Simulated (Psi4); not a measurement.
# Run report: C₂H₈OSi, single-point calculation

C₂H₈OSi, computed with MP2/6-31G*, RHF (Psi4 1.11).

The geometry comes from this level: PBE0-D4/def2-TZVP.

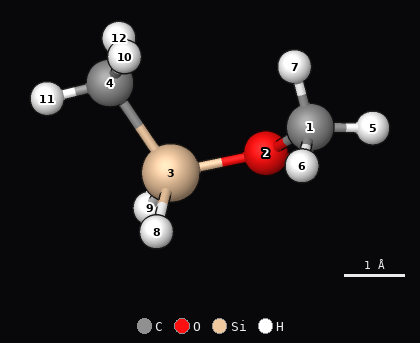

Fig. 1: The structure (ball-and-stick view, seen at a tilt; atoms are numbered from 1 in the order of the input). Bond lengths as drawn: C–H 1.09 to 1.10 Å, C–O 1.41 Å, C–Si 1.86 Å, H–Si 1.48 to 1.49 Å and O–Si 1.65 Å.

### Input file (calc.inp)
```
memory 1600 mb

molecule molecule1 {
  0 1
  C      0.090900     1.599500    -1.010700
  O      0.715300     0.340300    -1.046300
  Si     0.813100    -0.647300     0.266900
  C     -0.854200    -1.277000     0.813400
  H      0.306500     2.118000    -1.946800
  H      0.464400     2.214400    -0.182200
  H     -0.997200     1.508100    -0.911500
  H      1.443100     0.096400     1.398500
  H      1.691700    -1.767900    -0.148800
  H     -1.508800    -0.460000     1.127200
  H     -0.737300    -1.953800     1.664700
  H     -1.350500    -1.825700     0.009500
  symmetry c1
}

set basis 6-31G*
set scf_type df
set num_frozen_docc 8
set guess sapgau

e = energy('mp2')
```

Hardware: 1 thread of Intel Xeon (Sapphire Rapids), 16 GiB of memory available, shared host.

Launched with:
```bash
psi4 calc.inp calc.out -n 1
```

### Log
```
Psi4 1.11 release

   => Loading Basis Set <=

    Name: 6-31G*
    Role: ORBITAL
    Keyword: BASIS

         ---------------------------------------------------------
                                   SCF
                              RHF Reference
                        1 Threads,   1525 MiB Core
         ---------------------------------------------------------

  ==> Geometry <==

    Molecular point group: c1
    Full point group: C1

    Geometry (in Angstrom), charge = 0, multiplicity = 1:

       Center              X                  Y                   Z               Mass
    ------------   -----------------  -----------------  -----------------  -----------------
         C           -0.229167018789     1.716124079837    -0.871058946556    12.000000000000
         O            0.395232981211     0.456924079837    -0.906658946556    15.994914619570
         SI           0.493032981211    -0.530675920163     0.406541053444    27.976926534650
         C           -1.174267018789    -1.160375920163     0.953041053444    12.000000000000
         H           -0.013567018789     2.234624079837    -1.807158946556     1.007825032230
         H            0.144332981211     2.331024079837    -0.042558946556     1.007825032230
         H           -1.317267018789     1.624724079837    -0.771858946556     1.007825032230
         H            1.123032981211     0.213024079837     1.538141053444     1.007825032230
         H            1.371632981211    -1.651275920163    -0.009158946556     1.007825032230
         H           -1.828867018789    -0.343375920163     1.266841053444     1.007825032230
         H           -1.057367018789    -1.837175920163     1.804341053444     1.007825032230
         H           -1.670567018789    -1.709075920163     0.149141053444     1.007825032230

  Running in c1 symmetry.

  Rotational constants: A =      0.35632  B =      0.12439  C =      0.10351 [cm^-1]
  Rotational constants: A =  10682.14216  B =   3729.23053  C =   3103.18828 [MHz]
  Nuclear repulsion =  179.311748744828208

  Charge       = 0
  Multiplicity = 1
  Electrons    = 42
  Nalpha       = 21
  Nbeta        = 21

  ==> Algorithm <==

  SCF Algorithm Type is DF.
  DIIS enabled.
  MOM disabled.
  Fractional occupation disabled.
  Guess Type is SAPGAU.
  Energy threshold   = 1.00e-08
  Density threshold  = 1.00e-08
  Integral threshold = 1.00e-12

  ==> Primary Basis <==

  Basis Set: 6-31G*
    Blend: 6-31G*
    Number of shells: 42
    Number of basis functions: 80
    Number of Cartesian functions: 80
    Spherical Harmonics?: false
    Max angular momentum: 2

   => Loading Basis Set <=

    Name: (6-31G* AUX)
    Role: JKFIT
    Keyword: DF_BASIS_SCF

   => Loading Basis Set <=

    Name: SAP_HELFEM_LARGE
    Role: ORBITAL
    Keyword: SAPGAU_BASIS

  ==> Integral Setup <==

  DFHelper Memory: AOs need 0.031 GiB; user supplied 1.118 GiB.
  SCF_SUBTYPE=INCORE selected. In-core MEM_DF algorithm will be used.
  Using in-core AOs.

  ==> MemDFJK: Density-Fitted J/K Matrices <==

    J tasked:                   Yes
    K tasked:                   Yes
    wK tasked:                   No
    Memory [MiB]:              1144
    Algorithm:                 Core
    Schwarz Cutoff:           1E-12
    Mask sparsity (%):       0.4062
    Fitting Condition:        1E-10

   => Auxiliary Basis Set <=

  Basis Set: (6-31G* AUX)
    Blend: CC-PVDZ-JKFIT
    Number of shells: 180
    Number of basis functions: 573
    Number of Cartesian functions: 573
    Spherical Harmonics?: false
    Max angular momentum: 3

  Minimum eigenvalue in the overlap matrix is 8.8758092200E-03.
  Reciprocal condition number of the overlap matrix is 1.3584062224E-03.
    Using symmetric orthogonalization.

  ==> Pre-Iterations <==

   -------------------------------------------------------
    Irrep   Nso     Nmo     Nalpha   Nbeta   Ndocc  Nsocc
   -------------------------------------------------------
     A         80      80      21      21      21       0
   -------------------------------------------------------
    Total      80      80      21      21      21       0
   -------------------------------------------------------

  ==> Iterations <==

                           Total Energy        Delta E     RMS |[F,P]|

   @DF-RHF iter   1:  -443.08358547819739   -4.43084e+02   1.79625e-02 DIIS/ADIIS
   @DF-RHF iter   2:  -443.93512429536452   -8.51539e-01   9.77976e-03 DIIS/ADIIS
   @DF-RHF iter   3:  -444.19441884560143   -2.59295e-01   1.86042e-03 DIIS/ADIIS
   @DF-RHF iter   4:  -444.20247784158846   -8.05900e-03   4.96012e-04 DIIS/ADIIS
   @DF-RHF iter   5:  -444.20337316513121   -8.95324e-04   8.78363e-05 DIIS
   @DF-RHF iter   6:  -444.20341785399683   -4.46889e-05   2.05687e-05 DIIS
   @DF-RHF iter   7:  -444.20342089947968   -3.04548e-06   4.76944e-06 DIIS
   @DF-RHF iter   8:  -444.20342110851851   -2.09039e-07   1.06732e-06 DIIS
   @DF-RHF iter   9:  -444.20342111925220   -1.07337e-08   2.31523e-07 DIIS
   @DF-RHF iter  10:  -444.20342111976714   -5.14945e-10   4.70561e-08 DIIS
   @DF-RHF iter  11:  -444.20342111978806   -2.09184e-11   1.22452e-08 DIIS
   @DF-RHF iter  12:  -444.20342111978863   -5.68434e-13   3.96711e-09 DIIS
  Energy and wave function converged.

  ==> Post-Iterations <==

    Orbital Energies [Eh]
    ---------------------

    Doubly Occupied:

       1A    -68.778196     2A    -20.552278     3A    -11.280227
       4A    -11.207106     5A     -6.132094     6A     -4.239229
       7A     -4.238452     8A     -4.237755     9A     -1.347578
      10A     -0.950765    11A     -0.926321    12A     -0.712211
      13A     -0.632731    14A     -0.624559    15A     -0.595991
      16A     -0.561753    17A     -0.551167    18A     -0.485922
      19A     -0.481709    20A     -0.447555    21A     -0.423546

    Virtual:

      22A      0.170084    23A      0.191444    24A      0.236537
      25A      0.250163    26A      0.279061    27A      0.300326
      28A      0.305553    29A      0.317328    30A      0.329308
      31A      0.337392    32A      0.370920    33A      0.412582
      34A      0.450148    35A      0.511558    36A      0.581904
      37A      0.693241    38A      0.724052    39A      0.769045
      40A      0.785141    41A      0.818242    42A      0.891532
      43A      0.935094    44A      0.968859    45A      0.987217
      46A      1.020909    47A      1.106575    48A      1.125181
      49A      1.148154    50A      1.169337    51A      1.199926
      52A      1.215007    53A      1.245555    54A      1.316205
      55A      1.379022    56A      1.391060    57A      1.402702
      58A      1.457599    59A      1.499898    60A      1.545078
      61A      1.786226    62A      1.811499    63A      1.977136
      64A      2.010756    65A      2.040337    66A      2.229332
      67A      2.392025    68A      2.425134    69A      2.478266
      70A      2.516472    71A      2.597086    72A      2.605833
      73A      2.706997    74A      2.749786    75A      2.997655
      76A      3.135345    77A      3.320624    78A      4.257746
      79A      4.612515    80A      4.652793

    Final Occupation by Irrep:
              A
    DOCC [    21 ]
    NA   [    21 ]
    NB   [    21 ]

  @DF-RHF Final Energy:  -444.20342111978863

   => Energetics <=

    Nuclear Repulsion Energy =            179.3117487448282077
    One-Electron Energy =                -968.2160509131493882
    Two-Electron Energy =                 344.7008810485326080
    Total Energy =                       -444.2034211197886293

Computation Completed

Properties will be evaluated at   0.000000,   0.000000,   0.000000 [a0]

Properties computed using the SCF density matrix

 Multipole Moments:

 ------------------------------------------------------------------------------------
     Multipole            Electronic (a.u.)      Nuclear  (a.u.)        Total (a.u.)
 ------------------------------------------------------------------------------------

 L = 1.  Multiply by 2.5417464519 to convert [e a0] to [Debye]
 Dipole X            :          2.5386696           -3.0328494           -0.4941798
 Dipole Y            :         -0.5230928            0.7991866            0.2760938
 Dipole Z            :         -1.6731627            1.9991871            0.3260244
 Magnitude           :                                                    0.6532483

 ------------------------------------------------------------------------------------

	total time  =          1 seconds =       0.02 minutes

  //>>>>>>>>>>>>>>>>>>>>>>>>>>>>>>>>>>>//
  //               DFMP2               //
  //<<<<<<<<<<<<<<<<<<<<<<<<<<<<<<<<<<<//

   => Loading Basis Set <=

    Name: (6-31G* AUX)
    Role: RIFIT
    Keyword: DF_BASIS_MP2

	 --------------------------------------------------------
	                          DF-MP2
	      2nd-Order Density-Fitted Moller-Plesset Theory
	              RMP2 Wavefunction,   1 Threads

	 --------------------------------------------------------

   => Auxiliary Basis Set <=

  Basis Set: (6-31G* AUX)
    Blend: CC-PVDZ-RI
    Number of shells: 126
    Number of basis functions: 356
    Number of Cartesian functions: 408
    Spherical Harmonics?: true
    Max angular momentum: 3

	 --------------------------------------------------------
	                 NBF =    80, NAUX =   356
	 --------------------------------------------------------
	   CLASS    FOCC     OCC    AOCC    AVIR     VIR    FVIR
	   PAIRS       8      21      13      59      59       0
	 --------------------------------------------------------

	-----------------------------------------------------------
	 ==================> DF-MP2 Energies <====================
	-----------------------------------------------------------
	 Reference Energy          =    -444.2034211197886293 [Eh]
	 Singles Energy            =      -0.0000000000000000 [Eh]
	 Same-Spin Energy          =      -0.1220695042355315 [Eh]
	 Opposite-Spin Energy      =      -0.3962383665031174 [Eh]
	 Correlation Energy        =      -0.5183078707386490 [Eh]
	 Total Energy              =    -444.7217289905272537 [Eh]
	-----------------------------------------------------------
	 ================> DF-SCS-MP2 Energies <==================
	-----------------------------------------------------------
	 SCS Same-Spin Scale       =       0.3333333333333333 [-]
	 SCS Opposite-Spin Scale   =       1.2000000000000000 [-]
	 SCS Same-Spin Energy      =      -0.0406898347451772 [Eh]
	 SCS Opposite-Spin Energy  =      -0.4754860398037409 [Eh]
	 SCS Correlation Energy    =      -0.5161758745489181 [Eh]
	 SCS Total Energy          =    -444.7195969943375644 [Eh]
	-----------------------------------------------------------

	total time  =          0 seconds =       0.00 minutes

    Psi4 run time: 0:00:01.12
```

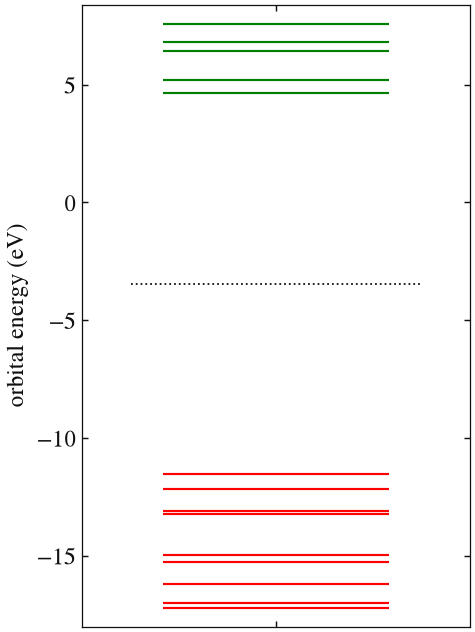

Fig. 2: Orbital energies near the frontier (SCF reference); the dotted line parts filled from empty levels, and levels within 0.02 eV of each other stand side by side. Highest filled −11.53 eV, lowest empty 4.63 eV, 16.16 eV apart.

### Summary

| quantity | value |
| --- | --- |
| outcome | converged |
| total energy | −444.721729 hartree |
| SCF energy | −444.203421 hartree |
| MP2 energy | −444.721729 hartree |
| correlation energy | −0.518308 hartree |
| basis functions | 80 |
| HOMO of the SCF reference | −11.53 eV |
| LUMO of the SCF reference | 4.63 eV |
| wall time | 2 s |
| peak memory | 0.22 GiB |
